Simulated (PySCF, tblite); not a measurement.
**C5H15BSSi2: geometry, infrared bands and NMR shifts**

Wanted: the infrared bands and NMR shifts of C5H15BSSi2 (`CBC1([SiH2]CS[SiH3])CC1`), by calculation.

Computed with tblite 0.8.0 and PySCF 2.14.0, with density-fitted response routines of our own, on a single molecule in the gas phase. Atoms are numbered from 0 throughout.

## (1) The starting structure

24 atoms, charge 0, multiplicity 1; geometry from: force field or distance geometry start.

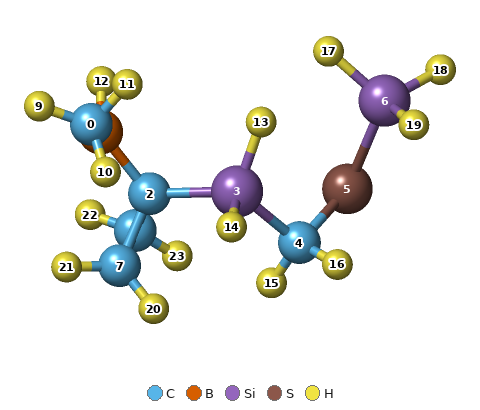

As it starts; carbon blue, boron orange, silicon purple, sulfur brown, hydrogen yellow, atoms numbered.

## (2) Optimising the geometry with GFN2-xTB

Job settings and geometry (Å):

```
{"job": {"kind": "relax", "xc": "GFN2-xTB", "basis": "xTB"}, "charge": 0, "multiplicity": 1}
C     -1.975700     2.323200     0.517400
B     -1.793500     1.295400    -0.682600
C     -1.184000    -0.127300    -0.263700
Si     0.453900    -0.052200     0.604900
C      1.389400    -1.658800     0.513800
S      2.608400    -1.651000    -0.845700
Si     3.736400     0.188400    -0.727000
C     -2.123400    -1.125800     0.396800
C     -1.606800    -1.360500    -1.004100
H     -2.866500     2.973500     0.384600
H     -1.975400     1.802600     1.487000
H     -1.099800     2.992300     0.504800
H     -1.491400     1.741200    -1.721700
H      1.261000     1.107300     0.215700
H      0.123600     0.136900     2.047900
H      0.670600    -2.494300     0.361500
H      1.966700    -1.764100     1.461300
H      2.934900     1.307000    -1.249900
H      4.977100     0.018400    -1.505200
H      4.123100     0.402300     0.694900
H     -1.715500    -1.808800     1.155600
H     -3.140200    -0.719400     0.554800
H     -2.351700    -1.262600    -1.822000
H     -0.932800    -2.243800    -1.071700
```

Launch:

```console
$ OMP_NUM_THREADS=1 python probes_run.py task.json out
```

This one command runs all jobs of the session in turn.

What it wrote:

```text
step      E/eV     max force
  0    -714.14304    2.112
  1    -714.35397    1.498
  2    -714.52005    0.807
  3    -714.56854    0.557
  4    -714.61939    0.439
  5    -714.63980    0.323
  6    -714.66117    0.325
  7    -714.67595    0.277
  8    -714.69177    0.279
  9    -714.70578    0.272
 10    -714.71631    0.269
 11    -714.72287    0.155
 12    -714.72815    0.177
 13    -714.73315    0.171
 14    -714.73773    0.220
 15    -714.74158    0.160
 16    -714.74511    0.155
 17    -714.74947    0.159
 18    -714.75546    0.214
 19    -714.76273    0.239
 20    -714.76999    0.175
 21    -714.77640    0.145
 22    -714.78195    0.183
 23    -714.78720    0.168
 24    -714.79267    0.160
 25    -714.79763    0.167
 26    -714.80131    0.116
 27    -714.80393    0.118
 28    -714.80606    0.098
 29    -714.80821    0.107
 30    -714.81035    0.108
 31    -714.81209    0.102
 32    -714.81338    0.076
 33    -714.81450    0.071
 34    -714.81574    0.086
 35    -714.81712    0.081
 36    -714.81856    0.080
 37    -714.82000    0.086
 38    -714.82152    0.096
 39    -714.82312    0.084
 40    -714.82466    0.080
 41    -714.82618    0.083
 42    -714.82785    0.093
 43    -714.82973    0.108
 44    -714.83151    0.082
 45    -714.83284    0.084
 46    -714.83383    0.068
 47    -714.83484    0.075
 48    -714.83596    0.106
 49    -714.83692    0.099
 50    -714.83759    0.073
 51    -714.83820    0.051
 52    -714.83907    0.059
 53    -714.84025    0.086
 54    -714.84131    0.081
 55    -714.84212    0.059
 56    -714.84273    0.058
 57    -714.84338    0.070
 58    -714.84414    0.074
 59    -714.84496    0.075
 60    -714.84574    0.069
 61    -714.84652    0.062
 62    -714.84744    0.069
 63    -714.84859    0.088
 64    -714.84995    0.086
 65    -714.85138    0.081
 66    -714.85277    0.082
 67    -714.85403    0.087
 68    -714.85514    0.090
 69    -714.85620    0.083
 70    -714.85736    0.086
 71    -714.85876    0.087
 72    -714.86057    0.134
 73    -714.86285    0.144
 74    -714.86522    0.123
 75    -714.86691    0.102
 76    -714.86817    0.126
 77    -714.86926    0.110
 78    -714.87076    0.080
 79    -714.87201    0.092
 80    -714.87443    0.126
 81    -714.87720    0.129
 82    -714.88106    0.146
 83    -714.88530    0.161
 84    -714.88892    0.143
 85    -714.88874    0.148
 86    -714.89270    0.114
 87    -714.89439    0.086
 88    -714.89779    0.114
 89    -714.90214    0.152
 90    -714.90433    0.106
 91    -714.90619    0.094
 92    -714.90714    0.066
 93    -714.90817    0.059
 94    -714.90983    0.057
 95    -714.91064    0.062
 96    -714.91149    0.058
 97    -714.91228    0.056
 98    -714.91317    0.057
 99    -714.91377    0.052
100    -714.91421    0.073
101    -714.91465    0.048
102    -714.91527    0.041
103    -714.91561    0.046
104    -714.91610    0.047
105    -714.91648    0.035
106    -714.91682    0.036
107    -714.91706    0.031
108    -714.91728    0.036
109    -714.91751    0.034
110    -714.91776    0.030
111    -714.91799    0.036
112    -714.91820    0.038
113    -714.91841    0.034
114    -714.91866    0.028
115    -714.91895    0.031
116    -714.91921    0.034
117    -714.91945    0.034
118    -714.91973    0.039
119    -714.92011    0.041
120    -714.92055    0.049
121    -714.92094    0.039
122    -714.92126    0.041
123    -714.92160    0.044
124    -714.92205    0.050
125    -714.92262    0.058
126    -714.92320    0.058
127    -714.92369    0.054
128    -714.92417    0.057
129    -714.92466    0.054
130    -714.92520    0.048
131    -714.92561    0.041
132    -714.92593    0.039
133    -714.92626    0.040
134    -714.92676    0.049
135    -714.92741    0.071
136    -714.92826    0.079
137    -714.92896    0.063
138    -714.92967    0.076
139    -714.93019    0.067
140    -714.93073    0.046
141    -714.93116    0.041
142    -714.93157    0.034
143    -714.93188    0.049
144    -714.93213    0.043
145    -714.93240    0.032
146    -714.93277    0.038
147    -714.93312    0.032
148    -714.93335    0.025
149    -714.93348    0.031
150    -714.93362    0.024
151    -714.93378    0.017
152    -714.93391    0.022
153    -714.93403    0.022
154    -714.93412    0.019
155    -714.93421    0.017
156    -714.93429    0.015
157    -714.93435    0.017
158    -714.93441    0.016
159    -714.93448    0.016
160    -714.93455    0.020
161    -714.93463    0.022
162    -714.93473    0.022
163    -714.93482    0.016
164    -714.93489    0.019
165    -714.93494    0.019
166    -714.93499    0.019
167    -714.93505    0.017
168    -714.93511    0.018
169    -714.93518    0.020
170    -714.93526    0.018
171    -714.93533    0.014
172    -714.93540    0.015
173    -714.93545    0.016
174    -714.93550    0.012
175    -714.93555    0.011
176    -714.93559    0.014
177    -714.93563    0.016
178    -714.93567    0.012
179    -714.93569    0.011
180    -714.93571    0.009
```

Relaxation path: (not every step is listed)

| step | energy from step 0 (eV) | largest force (eV/Å) |
| --- | --- | --- |
| 0 | 0.0000 | 2.1121 |
| 1 | -0.2109 | 1.4981 |
| 2 | -0.3770 | 0.8070 |
| 3 | -0.4255 | 0.5571 |
| 4 | -0.4763 | 0.4388 |
| 5 | -0.4968 | 0.3232 |
| 6 | -0.5181 | 0.3248 |
| 7 | -0.5329 | 0.2769 |
| 8 | -0.5487 | 0.2792 |
| 24 | -0.6496 | 0.1598 |
| 40 | -0.6816 | 0.0797 |
| 56 | -0.6997 | 0.0578 |
| 72 | -0.7175 | 0.1344 |
| 88 | -0.7547 | 0.1143 |
| 104 | -0.7731 | 0.0469 |
| 120 | -0.7775 | 0.0492 |
| 136 | -0.7852 | 0.0790 |
| 152 | -0.7909 | 0.0221 |
| 168 | -0.7921 | 0.0184 |
| 175 | -0.7925 | 0.0114 |
| 176 | -0.7926 | 0.0142 |
| 177 | -0.7926 | 0.0158 |
| 178 | -0.7926 | 0.0122 |
| 179 | -0.7926 | 0.0107 |
| 180 | -0.7927 | 0.0092 |

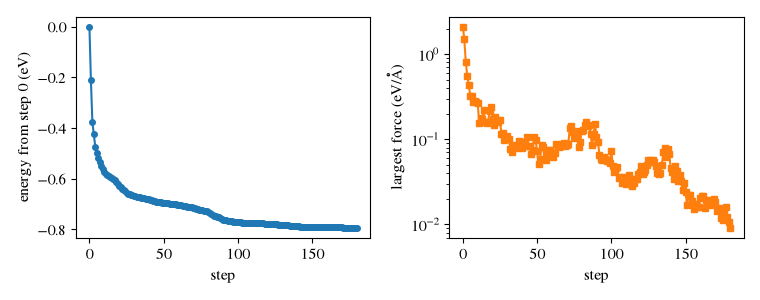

Energy and largest force along the relaxation.

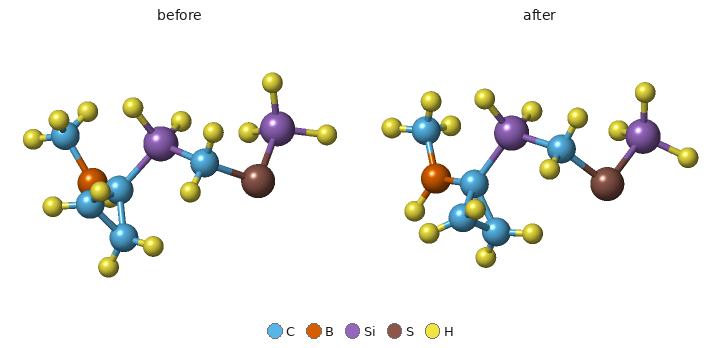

The geometry before (left) and after (right).

Close pairs (by a distance rule), those that changed most:

| bond | before (Å) | after (Å) | change (Å) |
| --- | --- | --- | --- |
| B1–C2 | 1.603 | 1.550 | -0.053 |
| Si3–C4 | 1.861 | 1.910 | +0.049 |
| C7–C8 | 1.511 | 1.474 | -0.038 |
| C2–Si3 | 1.855 | 1.889 | +0.034 |
| C8–H23 | 1.113 | 1.079 | -0.034 |
| Si6–H19 | 1.489 | 1.458 | -0.031 |
| C8–H22 | 1.111 | 1.080 | -0.031 |
| C2–C8 | 1.499 | 1.529 | +0.030 |

The next job starts from the end point, and lists it.

## (3) Infrared spectrum with GFN2-xTB

Job settings and geometry (Å):

```
{"job": {"kind": "ir", "xc": "GFN2-xTB", "basis": "xTB"}, "charge": 0, "multiplicity": 1}
C     -1.933429     2.536442     0.492002
B     -2.225825     1.175196    -0.237251
C     -1.280894    -0.044350    -0.084032
Si     0.293104     0.100821     0.951007
C      1.425134    -1.433125     0.831231
S      2.246606    -1.680029    -0.789382
Si     3.756087    -0.172383    -0.815274
C     -1.978069    -1.409302    -0.044263
C     -1.244212    -1.019469    -1.261577
H     -2.808750     3.171494     0.606537
H     -1.473774     2.405903     1.468880
H     -1.217097     3.100462    -0.106698
H     -3.166616     1.080777    -0.934706
H      1.091077     1.264433     0.538740
H     -0.037659     0.195054     2.383871
H      0.871669    -2.355429     0.993510
H      2.210895    -1.389369     1.582194
H      3.183830     1.109796    -1.211264
H      4.705692    -0.673480    -1.793886
H      4.308703    -0.097175     0.532306
H     -1.558832    -2.170086     0.597701
H     -3.058107    -1.415530    -0.067722
H     -1.813623    -0.753473    -2.139971
H     -0.307644    -1.507415    -1.484395
```

What it wrote:

```text
mode    cm-1     km/mol
  1       6.7      1.92
  2      27.2      0.78
  3      53.3      2.62
  4      55.4      1.42
  5      65.9      0.82
  6     111.2      2.51
  7     126.3      0.84
  8     139.3      0.31
  9     206.2      0.78
 10     218.6      2.64
 11     247.9      0.15
 12     281.7      0.22
 13     310.8      2.84
 14     376.0      0.31
 15     482.7     39.81
 16     516.6     98.38
 17     533.4     56.27
 18     540.4      0.76
 19     560.1     42.15
 20     577.0     12.40
 21     599.2      1.00
 22     645.4     27.39
 23     690.6     30.19
 24     743.7    191.62
 25     751.9    412.28
 26     763.5    103.31
 27     782.2     40.94
 28     789.7    476.71
 29     795.2     78.24
 30     799.4     39.44
 31     842.8     94.56
 32     845.1     69.61
 33     878.4     31.58
 34     929.6     24.31
 35     948.4      2.92
 36     996.8      2.76
 37    1013.2     57.11
 38    1053.4      7.11
 39    1071.5      4.81
 40    1085.0     17.32
 41    1143.4    116.57
 42    1149.8      0.86
 43    1182.8      2.01
 44    1230.9    150.79
 45    1326.0     59.14
 46    1384.9     34.06
 47    1442.4      2.23
 48    1447.8      4.70
 49    1482.2      3.46
 50    1487.0      2.66
 51    1496.2      1.36
 52    2182.8    391.33
 53    2212.2    201.89
 54    2293.4    329.07
 55    2306.0    149.55
 56    2359.2    224.54
 57    2595.7    161.56
 58    2985.8     20.45
 59    2993.2     22.68
 60    3003.6      8.49
 61    3032.6     55.94
 62    3036.0     20.59
 63    3074.4     10.90
 64    3078.4     27.87
 65    3084.7     41.31
 66    3100.9     24.47
```

The strongest bands and the atoms that carry them (share of the mass-weighted mode):

| cm⁻¹ | km/mol | atoms |
| --- | --- | --- |
| 744 | 191.6 | H18 50 %, H19 41 % |
| 752 | 412.3 | H13 26 %, H14 24 %, H18 13 %, H17 11 % |
| 790 | 476.7 | H19 34 %, H17 29 % |
| 2183 | 391.3 | H14 95 % |
| 2212 | 201.9 | H13 94 % |
| 2293 | 329.1 | H17 60 %, H19 35 % |
| 2359 | 224.5 | H18 97 % |
| 2596 | 161.6 | H12 92 % |

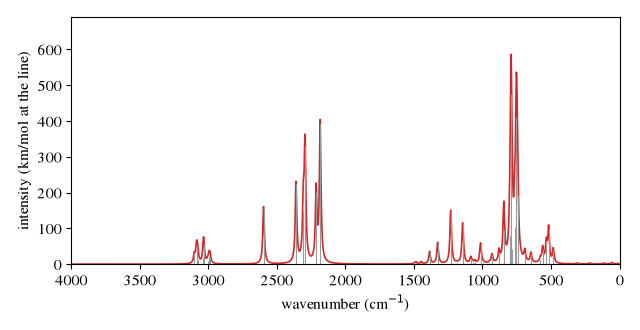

The infrared spectrum from these modes, unscaled. Lines are broadened to a width of 14 cm⁻¹ (Lorentzian).

## (4) Shielding tensors: PBE0/pcSseg-1

Same as in step 3 but for these lines:

```diff
@@ -1,2 +1,2 @@
-{"job": {"kind": "ir", "xc": "GFN2-xTB", "basis": "xTB"}, "charge": 0, "multiplicity": 1}
+{"job": {"kind": "nmr", "xc": "PBE0", "basis": "pcSseg-1"}, "charge": 0, "multiplicity": 1}
 C     -1.933429     2.536442     0.492002
```

Level: GIAO PBE0/pcSseg-1 NMR shielding, non-relativistic, gas phase.

What it wrote:

```text
coarse grid: 20688 points
cycle   1  E = -1200.7243357259  dE =  7.220e-01  |g| = 4.620e-01  |ddm| = 4.324e+00
cycle   2  E = -1200.7162990591  dE =  8.037e-03  |g| = 5.022e-01  |ddm| = 1.003e+00
cycle   3  E = -1200.7834037205  dE = -6.710e-02  |g| = 5.936e-02  |ddm| = 5.795e-01
cycle   4  E = -1200.7840940337  dE = -6.903e-04  |g| = 2.757e-02  |ddm| = 8.842e-02
cycle   5  E = -1200.7842843123  dE = -1.903e-04  |g| = 5.454e-03  |ddm| = 3.164e-02
cycle   6  E = -1200.7842913723  dE = -7.060e-06  |g| = 1.061e-03  |ddm| = 5.572e-03
final grid: 183432 points
cycle   7  E = -1200.8375690621  dE = -5.495e-05  |g| = 9.824e-03  |ddm| = 3.861e-02
cycle   8  E = -1200.8375550258  dE =  1.404e-05  |g| = 1.230e-02  |ddm| = 2.022e-02
cycle   9  E = -1200.8375935969  dE = -3.857e-05  |g| = 9.875e-04  |ddm| = 1.179e-02
cycle  10  E = -1200.8375938439  dE = -2.470e-07  |g| = 2.579e-04  |ddm| = 1.325e-03
cycle  11  E = -1200.8375938610  dE = -1.705e-08  |g| = 5.353e-05  |ddm| = 2.832e-04
cycle  12  E = -1200.8375938616  dE = -5.934e-10  |g| = 2.280e-05  |ddm| = 6.968e-05
converged SCF energy = -1200.8375938616

GIAO shielding tensors (ppm)
atom      isotropic    diamagn.    paramagn.     s11        s22        s33       span
  0 C      172.818     254.070     -81.253    148.452    179.248    190.754     42.301
  1 B       13.639     190.737    -177.097    -62.175     -5.222    108.314    170.489
  2 C      178.804     259.384     -80.580    119.791    188.894    227.728    107.937
  3 Si     399.335     883.666    -484.332    362.494    399.284    436.227     73.733
  4 C      175.557     256.998     -81.441    157.262    170.875    198.535     41.273
  5 S      714.717    1058.775    -344.058    594.184    640.088    909.878    315.694
  6 Si     401.015     880.274    -479.259    354.810    391.005    457.230    102.420
  7 C      172.936     255.774     -82.838    147.145    177.063    194.600     47.455
  8 C      169.685     250.538     -80.853    137.135    177.321    194.598     57.463
  9 H       30.314      28.076       2.238     26.361     27.611     36.969     10.608
 10 H       30.596      32.803      -2.207     25.841     32.422     33.525      7.684
 11 H       31.057      31.640      -0.583     26.171     30.683     36.317     10.146
 12 H       24.945      31.259      -6.314     19.433     26.041     29.360      9.926
 13 H       27.167      33.822      -6.656     22.143     28.007     31.349      9.206
 14 H       27.293      32.173      -4.880     23.188     25.782     32.908      9.720
 15 H       30.032      32.845      -2.813     25.518     28.210     36.368     10.850
 16 H       30.040      32.563      -2.523     23.274     29.123     37.724     14.450
 17 H       26.810      30.327      -3.518     22.128     26.290     32.011      9.883
 18 H       27.179      28.739      -1.560     23.254     24.686     33.597     10.343
 19 H       27.250      29.594      -2.345     23.999     24.972     32.777      8.778
 20 H       30.759      33.376      -2.617     23.941     30.126     38.211     14.270
 21 H       30.593      31.902      -1.309     24.164     26.509     41.105     16.940
 22 H       30.548      31.746      -1.198     24.220     26.730     40.695     16.475
 23 H       29.256      32.134      -2.877     20.609     27.137     40.022     19.413
```

Run time: 2.3 min. Hardware: 1 thread of Arm Neoverse N1, shared host; peak memory 1.1 GiB.

Shifts follow as δ = σ(reference) − σ, with reference shieldings (ppm) from runs at the same level and on the same kind of geometry: 1H TMS 31.72, 13C TMS 186.9, 29Si TMS 349.2, 11B BF3·OEt2 100.1, 33S CS2 504. The references are single molecules in the gas phase. Atoms listed in one row are averaged.

| atoms | environment | σ (ppm) | δ (ppm) | δ scaled to CDCl3 |
| --- | --- | --- | --- | --- |
| C7, C8 | three-membered-ring carbon | 171.3 | 15.6 | 13.3 |
| C0 | methyl carbon bonded to B | 172.8 | 14.1 | 11.9 |
| C4 | sp3 CH2 bonded to S and Si | 175.6 | 11.4 | 4.8 |
| C2 | three-membered-ring carbon | 178.8 | 8.1 | 6.0 |
| H12 | hydrogen on a boron bonded to 2 C | 24.94 | 6.77 | – |
| H17, H18, H19 | hydrogen on a silicon bonded to S | 27.08 | 4.64 | – |
| H13, H14 | hydrogen on a silicon bonded to 2 C | 27.23 | 4.49 | – |
| H20, H23 | hydrogen on a three-membered-ring carbon | 30.01 | 1.71 | 1.72 |
| H15, H16 | hydrogen on an sp3 CH2 bonded to S and Si | 30.04 | 1.68 | 1.69 |
| H21, H22 | hydrogen on a three-membered-ring carbon | 30.57 | 1.15 | 1.19 |
| H9, H10, H11 | hydrogen on a methyl carbon bonded to B | 30.66 | 1.06 | 1.11 |
| B1 | boron bonded to 2 C, H | 13.6 | 86.4 | – |
| Si3 | silicon bonded to 2 C, 2 H | 399.3 | -50.2 | – |
| Si6 | silicon bonded to S, 3 H | 401.0 | -51.9 | – |
| S5 | sulfur bonded to C, Si | 715 | -211 | – |

The scaled column applies a straight-line fit of computed shieldings to shifts measured in CDCl3, with any fitted terms for Cl, Br or S neighbours (root-mean-square error 0.16 ppm for H, 1.9 ppm for C).

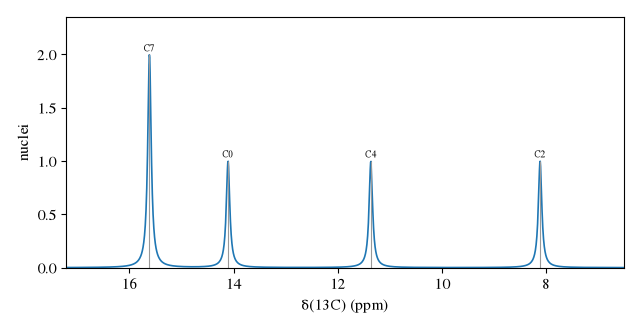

13C lines at the computed shifts, without couplings. Lines are broadened to a width of 0.08 ppm (Lorentzian).

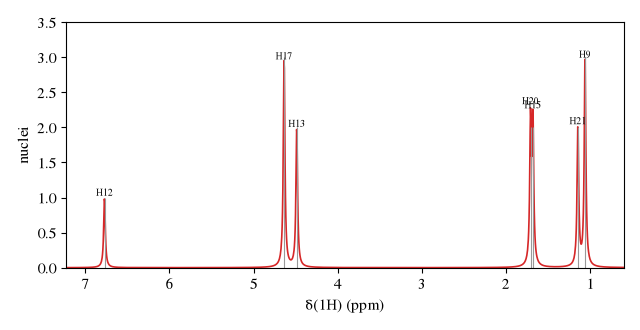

1H lines at the computed shifts, without couplings. Lines are broadened to a width of 0.02 ppm (Lorentzian).

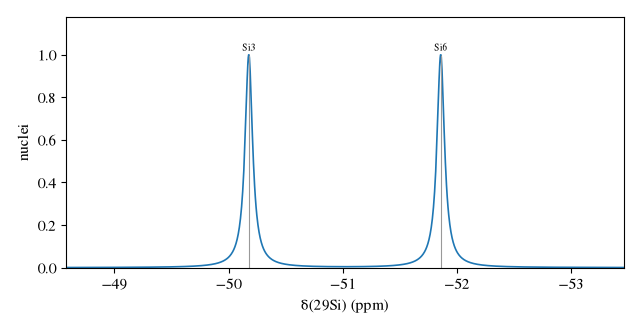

29Si lines at the computed shifts, without couplings. Lines are broadened to a width of 0.08 ppm (Lorentzian).

Charges from the same density, by scheme (e):

| atoms | Mulliken | IAO | Hirshfeld | ESP fit |
| --- | --- | --- | --- | --- |
| C0 | -0.56 | -0.58 | -0.19 | -0.77 |
| B1 | 0.43 | 0.18 | 0.17 | 0.59 |
| C2 | -0.81 | -0.39 | -0.15 | -0.33 |
| Si3 | 0.74 | 0.75 | 0.32 | 0.51 |
| C4 | -0.65 | -0.61 | -0.16 | -0.63 |
| S5 | -0.30 | -0.18 | -0.08 | -0.26 |
| Si6 | 0.46 | 0.54 | 0.29 | 0.34 |
| C7, C8 | -0.16 | -0.25 | -0.08 | -0.22 |

IAO charges:

C0 -0.58; B1 0.18; C2 -0.39; Si3 0.75; C4 -0.61; S5 -0.18; Si6 0.54; C7 -0.25; C8 -0.25; H9 0.15; H10 0.15; H11 0.17; H12 0.00; H13 -0.13; H14 -0.13; H15 0.17; H16 0.16; H17 -0.12; H18 -0.10; H19 -0.12; H20 0.14; H21 0.15; H22 0.15; H23 0.15

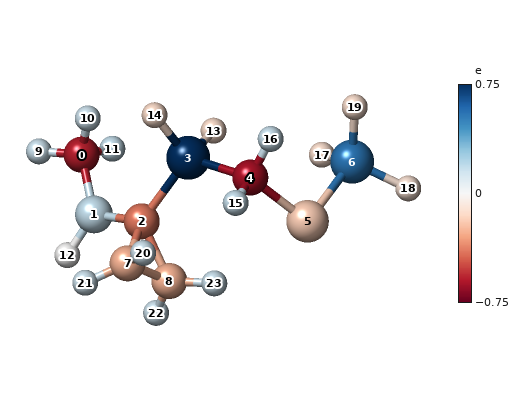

IAO charges, as colours on the atoms.

Mayer bond orders: C0–B1 1.04, B1–C2 0.97, C2–Si3 0.86, Si3–C4 0.86, C4–S5 0.97, S5–Si6 0.96, C2–C7 0.90, C7–C8 0.98, C8–C2 0.91.

Ring of atoms C2, C7, C8: NICS(0) -44.5, NICS(1) -7.9, NICS(1)zz -26.2 ppm (means of both faces).

In rings of three or four atoms NICS is ruled by the nearby σ bonds, so it says little on aromaticity.

Orbitals, density, ELF and potential are computed afterwards from the orbital file.

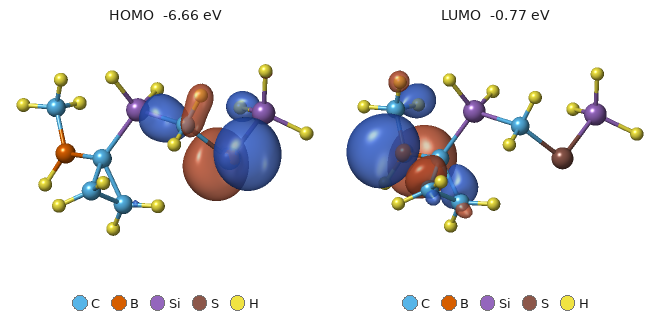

PBE0/pcSseg-1 orbitals near the gap, drawn at the value that encloses 70 % of each; the two colours are the two signs.

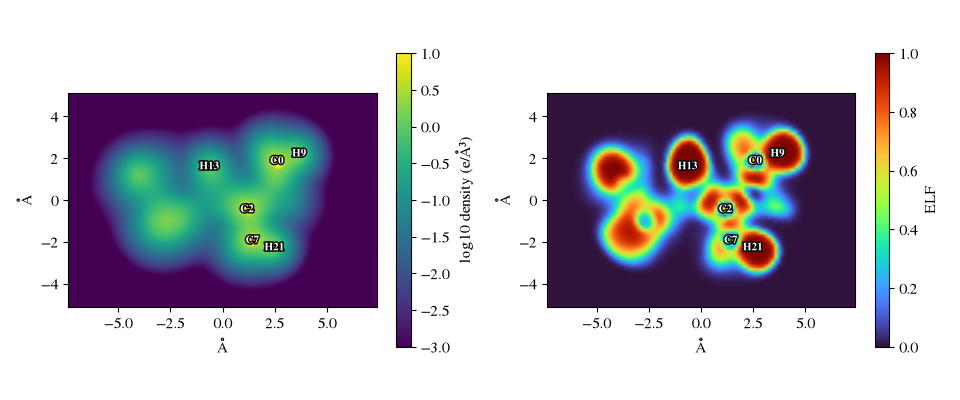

Density (left) and ELF (right) in a plane through or near 6 of the atoms.

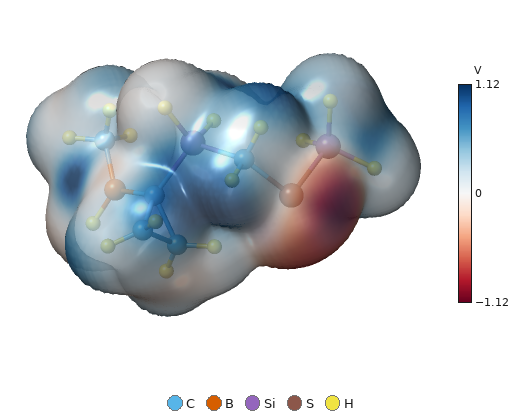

Electrostatic potential on the surface of density 0.002 e/bohr³; red is low, blue high. It runs from -0.88 V near S5 to 1.12 V near H18.

## (5) Summary of results

| quantity | value |
| --- | --- |
| strongest single infrared mode (GFN2-xTB) | 790 cm⁻¹, 477 km/mol |
| zero-point energy (GFN2-xTB) | 112.3 kcal/mol |
| 13C shifts against TMS (PBE0/pcSseg-1, means over atoms taken as alike) | 15.6, 14.1, 11.4, 8.1 ppm |
| 1H shifts against TMS (PBE0/pcSseg-1, means over atoms taken as alike) | 6.77, 4.64, 4.49, 1.71, 1.68, 1.15, 1.06 ppm |
| 11B shifts against BF3·OEt2 (PBE0/pcSseg-1) | 86.4 ppm |
| 29Si shifts against TMS (PBE0/pcSseg-1) | -50.2, -51.9 ppm |
| 33S shifts against CS2 (PBE0/pcSseg-1) | -211 ppm |
| surface potential, least and greatest | -0.88 V and 1.12 V |

What this shows: The optimisation took 180 steps and gained 0.793 eV; among the close pairs (by a distance rule), B1–C2 changed most, from 1.603 to 1.550 Å. No mode is imaginary among the 66: a minimum at this level. The strongest single mode, at 790 cm⁻¹, is spread over many atoms; the largest shares are those of H19, H17. GFN2-xTB is a fitted tight-binding method: band positions and strengths are rough. Its intensities can rank the bands wrongly. At PBE0/pcSseg-1: Shielding is most anisotropic at S5 (span 316 ppm, paramagnetic term -344 ppm). At PBE0/pcSseg-1, counted by nearest atom on the grid, the HOMO lies on S5 68 %; C4 7 %, the LUMO on B1 52 %; H12 13 %.
